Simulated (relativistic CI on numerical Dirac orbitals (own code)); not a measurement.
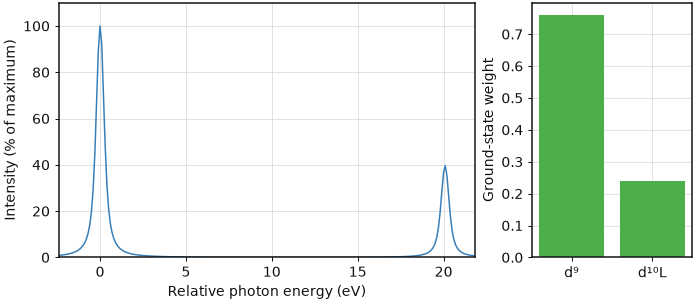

L₂,₃ X-ray absorption of nominal Cu²⁺ (d⁹) with Δ = 1.7, U_dd = 7.4, U_pd = 8.4, 10Dq = 1.2 (ligand 0.5), V(eg) = 1.75, V(t2g) = −0.96 eV, final-state hopping scaled by 1. Charge-transfer multiplet model of a cubic metal–ligand cluster, up to 1 ligand hole (L), atomic integrals computed for Dirac–Coulomb–Breit ions and scaled by 0.7, 300 K, Voigt broadening (Lorentzian 0.4 eV, Gaussian 0.3 eV). Energies are counted from the highest peak in the lower part of the range.

**What does the figure show?**

The main maxima lie at 0.0 eV (100) and 20.1 eV (40), heights in % of the largest. The features below about 12 eV belong to the L₃ edge, those above mostly to the L₂ edge. The ground state is 76 % d⁹ and 24 % d¹⁰L, with 9.24 d electrons and S = 0.50.
